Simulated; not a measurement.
# Bands by layer and vacuum level of the (110) face of zinc-blende SiC (22-atom slab), part 2 of 3

Wanted: the bands by layer, the work function or ionisation potential, and valence spectra of the (110) face of zinc-blende SiC (22-atom slab).

DFT, PBEsol, plane-wave PAW, scalar-relativistic; PAW set soft_1.

So far, gap on the k-mesh (eV): step 2 (relaxation) 0.211.

## (3) Bands by layer

The main run: bands along the zone's path, each state's share in the top and middle regions, the DOS and the planar potential.

The input, input.yaml:

```yaml
crystal:
  lattice:
    - [3.082985566, 0.0, 0.0]
    - [0.0, 4.36, 0.0]
    - [0.0, 0.0, 29.7149278299]
  atoms:
    - { symbol: C, position: [0.5, 0.2444224888, 0.7589816736] }
    - { symbol: Si, position: [0.0, 0.0492443756, 0.7507980581] }
    - { symbol: Si, position: [0.5, 0.4998906277, 0.7091217482] }
    - { symbol: C, position: [0.0, 0.7440164374, 0.7078140408] }
    - { symbol: Si, position: [0.0, 0.0028879205, 0.6551644788] }
    - { symbol: C, position: [0.5, 0.2530337901, 0.6556732672] }
    - { symbol: Si, position: [0.5, 0.5, 0.60375208] }
    - { symbol: C, position: [0.0, 0.75, 0.60375208] }
    - { symbol: Si, position: [0.0, 0.0, 0.55187604] }
    - { symbol: C, position: [0.5, 0.25, 0.55187604] }
    - { symbol: Si, position: [0.5, 0.5, 0.5] }
    - { symbol: C, position: [0.0, 0.75, 0.5] }
    - { symbol: Si, position: [0.0, 0.0, 0.44812396] }
    - { symbol: C, position: [0.5, 0.25, 0.44812396] }
    - { symbol: Si, position: [0.5, 0.5, 0.39624792] }
    - { symbol: C, position: [0.0, 0.75, 0.39624792] }
    - { symbol: Si, position: [0.0, 0.0028879205, 0.3448355212] }
    - { symbol: C, position: [0.5, 0.2530337901, 0.3443267328] }
    - { symbol: Si, position: [0.5, 0.4998906277, 0.2908782518] }
    - { symbol: C, position: [0.0, 0.7440164374, 0.2921859592] }
    - { symbol: Si, position: [0.0, 0.0492443756, 0.2492019419] }
    - { symbol: C, position: [0.5, 0.2444224888, 0.2410183264] }
kpoints:
  mp_grid: { grid: [8, 6, 1] }
scf:
  occupations: { method: fermi_dirac, width: 0.02 }
  n_extra_bands: 17
hamiltonian:
  xc: pbesol
  pseudopotentials: { kind: paw, paw: { folder: soft_1 }, xc_functional: pbe }
output:
  forces: true
  write_potential: true
  volumetric_format: []
  dos:
    projected:
      site_lists:
        layer_1: [1, 0]
        layer_2: [2, 3]
        layer_3: [4, 5]
        middle: [10, 11]
        other_layers: [6, 7, 8, 9, 12, 13, 14, 15, 16, 17, 18, 19, 20, 21]
    de: 0.05
    e_range: [-30, 12]
    method: { smearing: { sigma: 0.12, scheme: gaussian } }
  eigenstates:
    kpoints:
      - [0.5, 0.0, 0.0]
      - [0.45, 0.0, 0.0]
      - [0.4, 0.0, 0.0]
      - [0.35, 0.0, 0.0]
      - [0.3, 0.0, 0.0]
      - [0.25, 0.0, 0.0]
      # [... 28 more points ...]
      - [0.5, 0.125, 0.0]
      - [0.5, 0.0625, 0.0]
    e_range: [-8.0, 6.0]
    unfold:
      supercell_matrix: [[1, 0, 0], [0, 1, 0], [0, 0, 1]]
      layers:
        axis: 3
        edges: [0.106405, 0.318256, 0.423414, 0.576586, 0.682396, 0.893593]
```

The run is started by

```bash
dft run input.yaml --threads 4 --pin off --max-ram 11264MiB --backend cpu --events-out ev --progress --plain --runs-dir out
```

Numbers of over 12 decimals in the logs are rounded to 6 here.

The log of the run:

```text
[...]
Crystal: 22 atoms, lattice volume = 399.423 Å³
Basis set: ecut = 420 eV, 7759 PW (Γ), exchange–correlation on 48×60×400 points (8 copies of the dense FFT grid, shifted against one another)
Bands: 61, of which v1, the nominal top of the filled ones, is band 44 counted from 1 (43 counted from 0)
Symmetry: 4 space group operations
[...]
k-points: 20 of 48 (time reversal used)
[...]
SCF iter   1: F=—  HF=-9571.713811 eV  |F-HF|=—  |Δ(HF+E_count)|=         —  Δρ=1.13e-1  dr2=6.68e1  ethr=3.10e-3  ⟨swp⟩=10.1  Hψ=7759  notcnv=0  defer=100
[...]
SCF iter  11: F=-9550.548321 eV  HF=-9550.548321 eV  |F-HF|=3.29e-9  |Δ(HF+E_count)|=   2.87e-8  Δρ=1.34e-6  dr2=1.01e-8  ethr=1.14e-10  ⟨swp⟩=12.3  Hψ=9376  notcnv=0
SCF 1 converged in 11 iterations: F = -9550.548321 eV  dr2 = 1.01e-8
[...]
NSCF: frozen V_eff on 36 k-points
[...]
SCF converged after 11 iterations
Free energy (F): -9550.548321 eV
[...]
Internal energy: -9550.548260 eV  (E = F + TS)
E sigma→0 (E₀):  -9550.548291 eV
Entropy (-TS):   -0.000061 eV (-0.003 meV/atom)
Fermi energy:    3.371842 eV
[...]
--- Forces (eV/Å), atoms counted from 1 ---
  atom   1  C     -0.00000000     0.00136441     0.00239282
  atom   2  Si    -0.00000000    -0.00377220    -0.00663230
  atom   3  Si     0.00000000    -0.00262055     0.00688092
  atom   4  C      0.00000000     0.00436092    -0.00311582
  atom   5  Si     0.00000000     0.00102212    -0.00123247
  atom   6  C      0.00000000    -0.00295923    -0.00154975
  atom   7  Si    -0.00000000    -0.02598605     0.04601246
  atom   8  C      0.00000000    -0.02639462    -0.02483984
  atom   9  Si     0.00000000     0.06024947    -0.02055896
  atom  10  C     -0.00000000     0.02202861    -0.03681842
  atom  11  Si     0.00000000    -0.04149193     0.00000000
  atom  12  C      0.00000000    -0.01307139     0.00000000
  atom  13  Si     0.00000000     0.06024947     0.02055896
  atom  14  C     -0.00000000     0.02202861     0.03681842
  atom  15  Si    -0.00000000    -0.02598605    -0.04601246
  atom  16  C      0.00000000    -0.02639462     0.02483984
  atom  17  Si     0.00000000     0.00102212     0.00123247
  atom  18  C      0.00000000    -0.00295923     0.00154975
  atom  19  Si     0.00000000    -0.00262055    -0.00688092
  atom  20  C      0.00000000     0.00436092     0.00311582
  atom  21  Si    -0.00000000    -0.00377220     0.00663230
  atom  22  C     -0.00000000     0.00136441    -0.00239282
  max |Σ_I F_I| component: 2.24e-5 eV/Å
--- Band table (eV; the first three rows and the last of 20) ---
  k-point 0: bands = [... 40 lower, 2.6387, 2.7068, 2.8727, 2.9059, 4.3192, 4.8598, 5.4821, 6.2311, ... 13 higher]
  k-point 1: bands = [... 40 lower, 2.3663, 2.3832, 2.7900, 2.8982, 4.6041, 5.1111, 5.7168, 6.2058, ... 13 higher]
  k-point 2: bands = [... 40 lower, 1.8785, 1.9428, 2.7843, 2.8012, 5.3439, 5.5960, 5.9784, 6.2761, ... 13 higher]
  k-point 19: bands = [... 40 lower, 1.4696, 1.5685, 3.2050, 3.2650, 4.9143, 4.9599, 7.5894, 7.6331, ... 13 higher]
```

Run time: 89 s. Hardware: 4 threads of Intel Xeon at 2.50GHz (Skylake/Cascade Lake), shared host; peak memory 1.4 GiB.

In the SCF lines HF is the Harris–Foulkes energy and dr2 the Hartree energy of the density residual, in eV; the loop may stop once dr2 is under the threshold and the program's other checks hold. Hψ counts applications of the Hamiltonian.

This step gave:

| Property | Result |
| --- | --- |
| zero of energy | valence-band maximum |
| share of occupied states in no projected shell | 0.01 of the occupied states in the window |

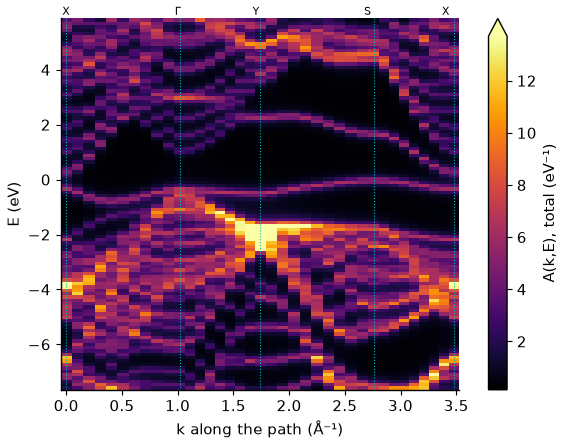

A(k,E), total over k along the path and E. Zero: valence-band maximum.

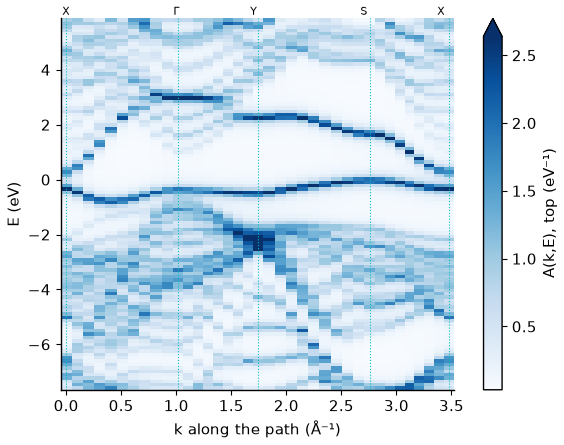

A(k,E), top over k along the path and E. Zero: valence-band maximum.

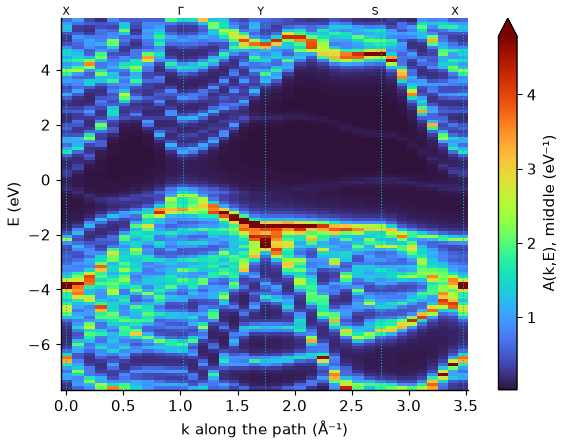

A(k,E), middle over k along the path and E. Zero: valence-band maximum.

Peaks of A(k,E) at the labelled points: for each region the eleven nearest the zero at most, each over 6 % of that point's highest, and the highest may be left out; weight and spread sum the levels within three half widths or 0.3 eV, so near peaks share levels. Peaks of the spectral function, the first 40 of 132 rows:

| point | weight on | E (eV) | A (1/eV) | weight near the peak | rms spread of levels (eV) |
| --- | --- | --- | --- | --- | --- |
| X | total | -2.83 | 5.236 | 2 | 0.071 |
| X | total | -2.73 | 5.1 | 2 | 0.071 |
| X | total | -2.17 | 6.737 | 2 | 0.002 |
| X | total | -0.33 | 6.136 | 2 | 0.029 |
| X | total | 0.23 | 4.732 | 2 | 0.07 |
| X | total | 0.33 | 4.701 | 2 | 0.07 |
| X | total | 1.05 | 3.636 | 1 | 0 |
| X | total | 1.45 | 3.673 | 1 | 0 |
| X | total | 1.93 | 3.576 | 1 | 0 |
| X | total | 2.53 | 3.549 | 1 | 0 |
| X | total | 3.09 | 3.648 | 1 | 0 |
| X | top | -2.83 | 1.451 | 0.597 | 0.071 |
| X | top | -2.73 | 1.444 | 0.597 | 0.071 |
| X | top | -2.17 | 1.008 | 0.288 | 0.002 |
| X | top | -0.33 | 2.668 | 0.885 | 0.029 |
| X | top | 0.25 | 1.73 | 0.758 | 0.07 |
| X | top | 0.33 | 1.78 | 0.758 | 0.07 |
| X | top | 1.05 | 0.243 | 0.046 | 0 |
| X | top | 1.45 | 0.435 | 0.114 | 0 |
| X | top | 1.93 | 0.478 | 0.13 | 0 |
| X | top | 2.53 | 0.625 | 0.177 | 0 |
| X | top | 3.09 | 0.69 | 0.19 | 0 |
| X | middle | -3.83 | 6.682 | 2.78 | 0.091 |
| X | middle | -3.13 | 0.892 | 0.389 | 0.197 |
| X | middle | -2.83 | 0.582 | 0.152 | 0.07 |
| X | middle | -2.17 | 2.392 | 0.733 | 0.002 |
| X | middle | 1.05 | 1.811 | 0.534 | 0 |
| X | middle | 1.45 | 1.432 | 0.402 | 0 |
| X | middle | 1.93 | 0.661 | 0.171 | 0 |
| X | middle | 2.53 | 0.549 | 0.142 | 0 |
| X | middle | 3.09 | 1.041 | 0.289 | 0 |
| X | middle | 3.57 | 1.071 | 0.247 | 0 |
| X | middle | 3.93 | 2.335 | 0.854 | 0.052 |
| Γ | total | -2.93 | 6.766 | 2 | 0.032 |
| Γ | total | -2.31 | 5.942 | 2 | 0.05 |
| Γ | total | -1.89 | 5.73 | 2 | 0.056 |
| Γ | total | -1.39 | 4.859 | 2 | 0.127 |
| Γ | total | -1.09 | 9.691 | 3 | 0.037 |
| Γ | total | -0.77 | 6.183 | 4 | 0.192 |
| Γ | total | -0.59 | 8.051 | 5 | 0.158 |

The DOS has structure finer than the step of the table below, so its rows give means over 2 eV, whole bins alone (the curve runs from -17.7 to 5.43 eV). Peaks (eV: height): total -7.4: 11.6, -3.6: 13.8, -2.6: 13.6, -1.9: 11.7; C 2p -3.6: 8.50, -2.6: 9.30, -1.9: 8.70, -0.4: 6.71; Si 3p -3.6: 4.22, -2.6: 3.63, 2.2: 3.42, 4.2: 3.06; C 2s -12.4: 2.97, -11.7: 3.60, -10.8: 3.50, -7.4: 1.20; Si 3s -13.7: 1.24, -12.5: 1.64, -7.6: 3.32, 5.1: 1.50.

DOS against E, zero at the valence-band maximum; means over each step; values in states/eV/cell:

| E (eV) | total | C 2p | Si 3p | C 2s | Si 3s |
| --- | --- | --- | --- | --- | --- |
| -16 | 0.573 | 0.0233 | 0.0856 | 0.197 | 0.260 |
| -14 | 3.05 | 0.232 | 0.782 | 1.05 | 0.959 |
| -12 | 6.19 | 0.368 | 1.85 | 2.81 | 1.13 |
| -10 | 1.23 | 0.0498 | 0.452 | 0.664 | 0.0589 |
| -8 | 6.01 | 2.81 | 1.13 | 0.415 | 1.62 |
| -6 | 5.50 | 2.80 | 1.50 | 0.538 | 0.616 |
| -4 | 9.68 | 5.77 | 2.95 | 0.395 | 0.475 |
| -2 | 9.46 | 6.79 | 2.21 | 0.157 | 0.153 |
| 0 | 2.45 | 1.88 | 0.329 | 0.133 | 0.0226 |
| 2 | 2.98 | 0.529 | 1.62 | 0.346 | 0.188 |
| 4 | 6.18 | 1.26 | 2.29 | 0.631 | 0.573 |

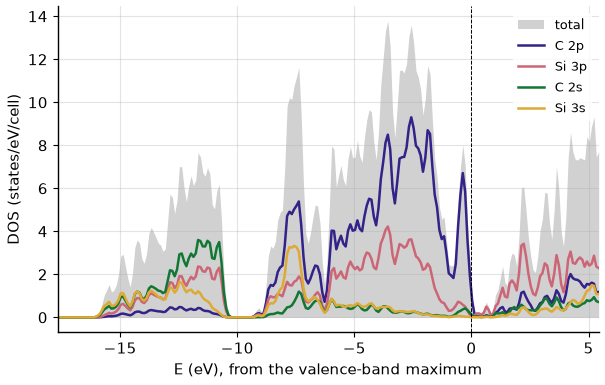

DOS, plotted against E.

Sums over each group's atoms; a table of it gives point samples, which can step over narrow peaks. DOS of the group against E, zero at the valence-band maximum; 7 of 20 lines; values in states/eV:

| E (eV) | other layers: C 2p | other layers: Si 3p | other layers: C 2s | other layers: Si 3s | layer 2: C 2p | middle: C 2p | layer 3: C 2p |
| --- | --- | --- | --- | --- | --- | --- | --- |
| -17.5 | 0 | 0 | 0 | 0 | 0 | 0 | 0 |
| -15.0 | 0.0931 | 0.340 | 0.504 | 0.599 | 0.00870 | 0.0129 | 0.0126 |
| -12.5 | 0.277 | 1.10 | 1.69 | 0.941 | 0.0448 | 0.0422 | 0.0357 |
| -10.0 | 0 | 0 | 0 | 0 | 0 | 0 | 0 |
| -7.5 | 3.33 | 1.12 | 0.570 | 2.06 | 0.528 | 0.437 | 0.543 |
| -5.0 | 2.64 | 1.50 | 0.312 | 0.374 | 0.473 | 0.356 | 0.361 |
| -2.5 | 5.54 | 2.10 | 0.145 | 0.169 | 0.692 | 0.823 | 0.891 |
| 0.0 | 0.639 | 0.0529 | 0.0733 | 0.00422 | 0.0418 | 0.00124 | 0.0740 |
| 2.5 | 0.332 | 0.990 | 0.225 | 0.112 | 0.0460 | 0.0374 | 0.0308 |
| 5.0 | 0.953 | 1.67 | 0.519 | 0.804 | 0.107 | 0.138 | 0.190 |

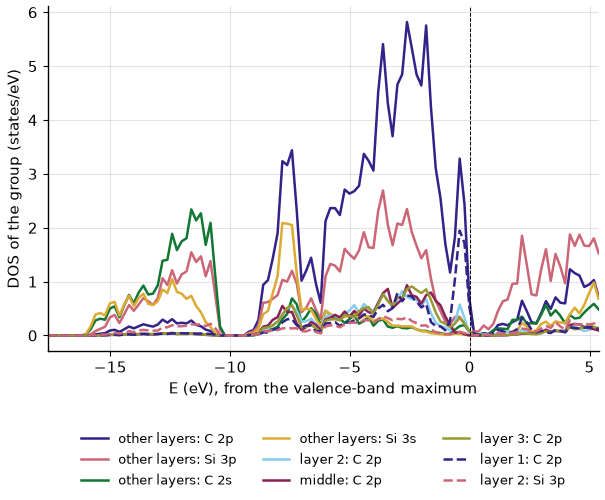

DOS of the group, plotted against E.

This run's widths, added to any smearing of the DOS itself: Gaussian 0.3 eV, Lorentzian 0.05 eV plus 0.03 an eV of depth. The intensity by binding energy, zero at the valence-band maximum; values in % of the maximum within 13 eV:

```
binding energy (eV)  21.2 eV  40.8 eV  1486.7 eV  8047.8 eV  9251.7 eV
                  0     28.3     34.9       5.83       2.63       2.52
                  2     88.1     74.5       23.2       10.4       9.98
                  4     66.1     59.5       38.6       24.8       24.3
                  6     35.6     34.4       39.0       30.4       30.0
                  8     36.1     33.5       68.4       69.3       69.4
                 10     1.81     3.96       9.93       6.91       6.77
                 12        -     26.8       90.5       68.3       67.2
                 14        -     12.3       50.8       44.1       43.8
                 16        -     1.92       10.1       9.45       9.41
```

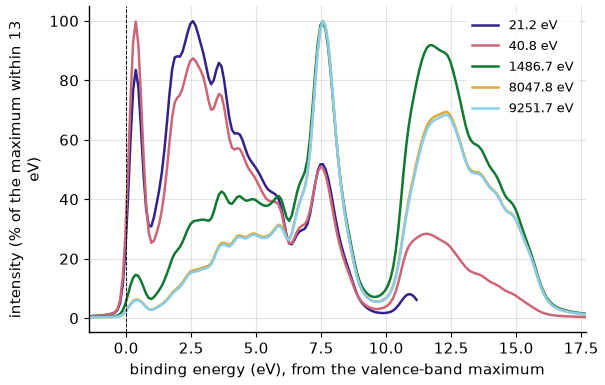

Intensity against binding energy.

Maxima picked by a test of local sharpness, so broad peaks and shoulders can be missing; peaks within 0.45 eV of a curve's cut are left out. Valence peaks, by row:

```csv
photon energy (eV),binding energy (eV),height (% of the maximum within 13 eV),main shell,its share (%)
21.2,7.543,52.02,C 2p,92.05
21.2,3.593,86.07,C 2p,95.95
21.2,2.543,100,C 2p,97.23
21.2,1.943,88.23,C 2p,97.77
21.2,0.3932,83.57,C 2p,98.06
40.8,11.54,28.4,C 2s,68.31
40.8,7.493,51.07,C 2p,74.29
40.8,4.293,57.22,C 2p,84.61
40.8,3.593,75.67,C 2p,87.47
40.8,2.543,87.44,C 2p,91.31
40.8,0.3432,100,C 2p,94.18
1487,11.69,91.9,C 2s,55.94
1487,7.543,100,Si 3s,78.05
1487,5.843,41.14,Si 3s,49.64
1487,4.843,40.08,Si 3s,44.74
1487,4.343,41.12,Si 3s,42.48
1487,3.693,42.65,Si 3p,39.47
1487,2.943,33.2,Si 3p,47.14
1487,0.3932,14.69,C 2s,45.62
8048,12.29,69.44,Si 3s,62.9
8048,7.593,100,Si 3s,91.52
8048,5.893,31.52,Si 3s,74.66
8048,4.893,28.53,Si 3s,73.01
8048,4.343,27.95,Si 3s,72.19
8048,3.693,25.42,Si 3s,66.43
8048,0.3932,6.341,C 2s,53.4
9252,12.29,68.45,Si 3s,64.13
9252,7.593,100,Si 3s,92.03
9252,5.893,31.13,Si 3s,75.96
9252,4.893,28.09,Si 3s,74.55
9252,4.343,27.46,Si 3s,73.86
9252,3.743,24.81,Si 3s,68.77
9252,0.3932,6.059,C 2s,53.34
```

The planar mean, electrostatic potential oscillates, so the rows of the table below give means over windows of 1.49 Å about each position, cut where the curve ends. Its maxima inside the range that stand out by 2 % of the span (Å: eV): 7.9: -6.62, 9.5: -3.15, 11.0: -3.69, 12.5: -3.75, 14.1: -3.60, 15.6: -3.60, 17.2: -3.75, 18.7: -3.69, 20.2: -3.15, 21.8: -6.62. Its minima: 7.3: -8.94, 8.6: -10.2, 10.3: -9.75, 11.7: -9.82, 13.4: -9.79, 14.9: -9.83, 16.3: -9.79, 18.0: -9.82, 19.5: -9.75, 21.1: -10.2, 22.4: -8.94.

From the valence-band maximum. Table of planar mean, electrostatic potential by z; means over each step:

| z (Å) | planar mean, electrostatic potential (eV) |
| --- | --- |
| 0.74 | 5.54 |
| 2.23 | 5.54 |
| 3.72 | 5.54 |
| 5.21 | 5.34 |
| 6.70 | -2.40 |
| 8.19 | -8.40 |
| 9.68 | -6.76 |
| 11.17 | -7.09 |
| 12.66 | -7.04 |
| 14.15 | -7.03 |
| 15.64 | -7.03 |
| 17.13 | -7.03 |
| 18.62 | -7.07 |
| 20.11 | -6.75 |
| 21.60 | -8.36 |
| 23.09 | -1.64 |
| 24.58 | 5.38 |
| 26.07 | 5.54 |
| 27.56 | 5.54 |
| 29.05 | 5.54 |

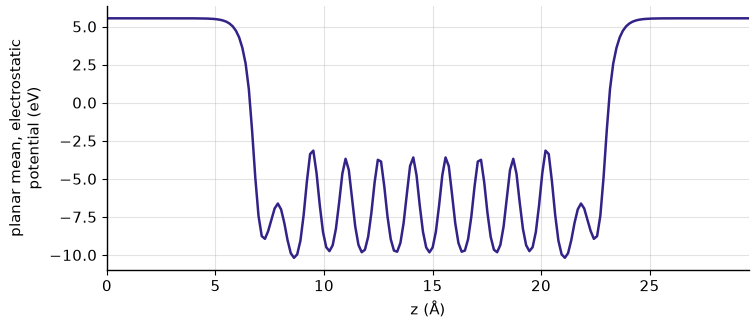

Planar mean, electrostatic potential, plotted against z.

(Part 2 of 3 ends here.)

[Logs are printed without paths, hosts, clocks, repeated set-up lines and the standing remarks that a program may print on its own settings, such as how far it seeks lower states.]

[Hosts, paths, dates, database ids (printed as entryN), source tags and the programs' standing remarks are cut or masked in the printed files.]

[Maps of the electrostatic potential energy from the program leave out the sawtooth potential of an applied field or a dipole correction, so their vacuum need not be flat; work functions include it.]
